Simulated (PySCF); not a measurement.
## Electronic structure of H₁₀N₃PSi₃ (SMILES P[SiH]1N[SiH2]N[SiH2]N1) in real space

| atom | x (Å) | y (Å) | z (Å) |
| --- | --- | --- | --- |
| P | 2.9406 | -0.7091 | 1.1328 |
| Si | 1.1508 | -0.3421 | -0.1643 |
| N | -0.1018 | -1.4069 | 0.3519 |
| Si | -1.7859 | -1.1089 | 0.1141 |
| N | -1.8913 | 0.4543 | -0.6120 |
| Si | -0.9350 | 1.8602 | -0.3113 |
| N | 0.6447 | 1.2857 | 0.0804 |
| H | 3.2736 | -1.8887 | 0.4990 |
| H | 3.7923 | 0.0240 | 0.3317 |
| H | 1.3963 | -0.5539 | -1.6032 |
| H | 0.1414 | -2.2129 | 0.9007 |
| H | -2.3525 | -2.0558 | -0.8529 |
| H | -2.4549 | -1.1849 | 1.4201 |
| H | -2.7563 | 0.6341 | -1.0919 |
| H | -0.9238 | 2.6271 | -1.5627 |
| H | -1.4130 | 2.6590 | 0.8247 |
| H | 1.2679 | 1.9309 | 0.5331 |

Geometry: GFN2-xTB.

All numbers below come from PBE0/def2-SVPD, SCF density, gas phase (PySCF).

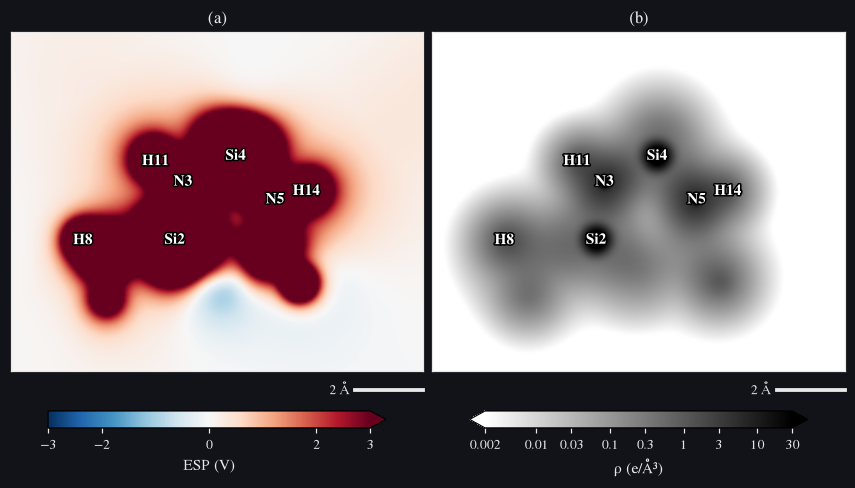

Figure 1. (a) molecular electrostatic potential; (b) total electron density on the plane of atoms Si2, N3 and Si4.

Question: What do the fields say about this system?

Answer:
- The section cuts through Si, N and H sites.
- Si–N (1.72 Å): the density is about 1.1 e/Å³ at the midpoint.
- N–H (1.00 Å): ρ is about 2.8 e/Å³ halfway.
- In this plane, outside the dense part of the molecule, the potential is most negative (−0.9 V) near N7, which lies off the plane.

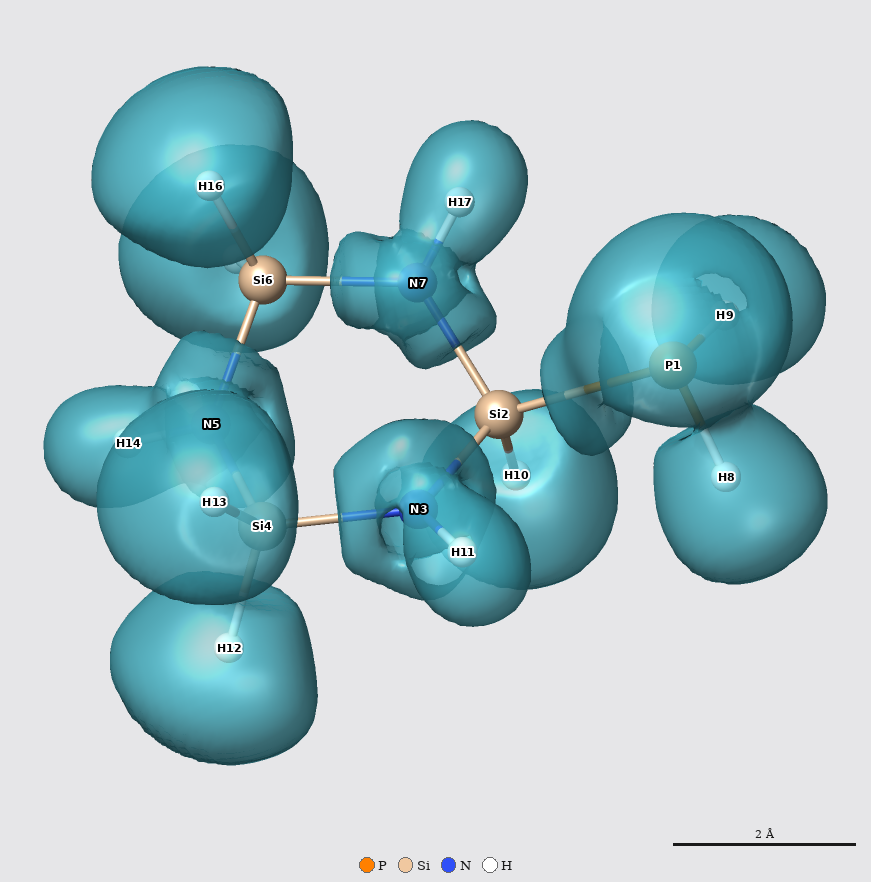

Figure 2. Isosurface of the electron localisation function at 0.75 (cyan), seen at an oblique angle. Core shells and regions of very low density are left out.

Question: Describe the localisation domains.

Answer: The ELF exceeds this value in five regions around hydrogen nuclei, three joined regions spread over several atoms (H, N), in which their bonds and any lone pairs are merged and one joined region spread over several atoms (H, P), in which their bonds and any lone pairs are merged. Along the contacts the grid gives the following. Si–N (1.72 Å): the ELF peaks at about 0.90 between the atoms (a polar covalent bond). Si–P (2.24 Å): the ELF peaks at about 0.95 between the atoms: a shared electron pair.

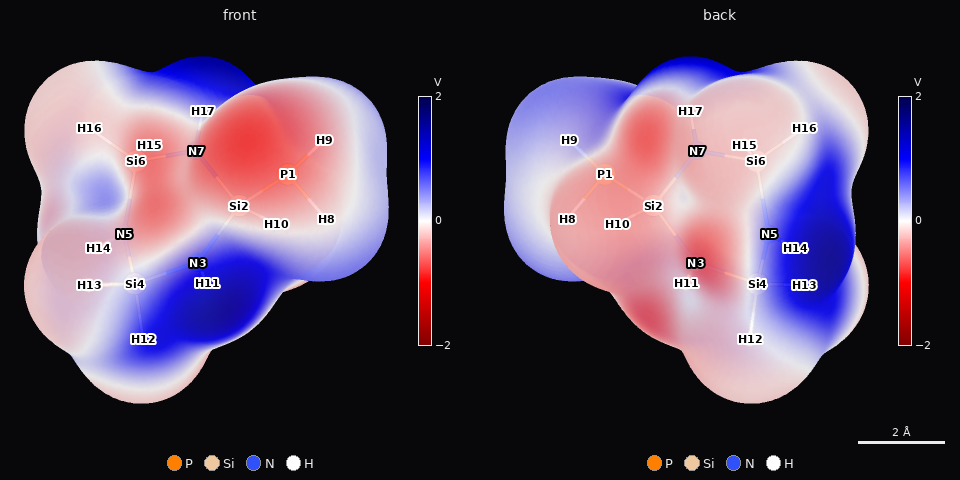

Figure 3. The electrostatic potential painted on the density surface at 0.001 e/bohr³, seen from the front and from behind; red is negative and blue positive.

Question: Describe the electrostatic potential map.

Answer: The most negative region (about −0.7 V) lies over P1, the most positive (about +1.5 V) over H11, H14 and H17.

Question: How polar is the molecule by this calculation?

Answer: Its dipole moment is 0.39 D.

The TDDFT PBE0/def2-SVPD run behind this (17 atoms in its input) took 33 s on one thread of AMD EPYC 9R14, with a peak memory of 0.93 GiB. The host was shared, so the time is rough.
